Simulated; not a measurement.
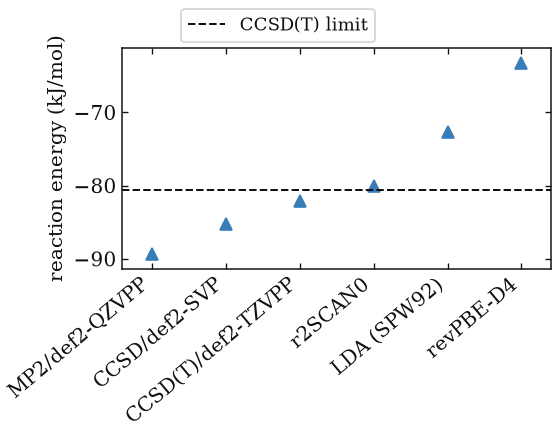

Electronic reaction energy of Si₂H₅F (F[SiH2][SiH3]) + NH₃ (N) → SiNH₄F (N[SiH2]F) + SiH₄ ([SiH4]) (SMILES in brackets) at several levels (functionals in def2-TZVPP unless a basis is named), isolated molecules at PBE0-D4 triple-zeta geometries, minima by their frequencies, no zero-point or thermal terms. The line is frozen-core CCSD(T) at the basis limit (MP2 extrapolated from triple and quadruple zeta, plus CCSD(T) less MP2 in a smaller set). No dispersion term is added to r2SCAN0. The distance of MP2/def2-QZVPP, CCSD/def2-SVP and CCSD(T)/def2-TZVPP to the limit includes basis error.

What do zero-point energy and temperature add?

Zero-point change −4.0 kJ/mol; at 298.15 K and 1 bar the CCSD(T) limit plus thermal terms gives an enthalpy of reaction of −86.8 and a free energy of −81.6 kJ/mol (harmonic PBE0-D4 modes, ideal gas).

Which level comes closest to the line (CCSD(T) limit), and which misses most?

Closest r2SCAN0 (−80.1 kJ/mol), against −80.6 kJ/mol; farthest revPBE-D4 (−63.3 kJ/mol).
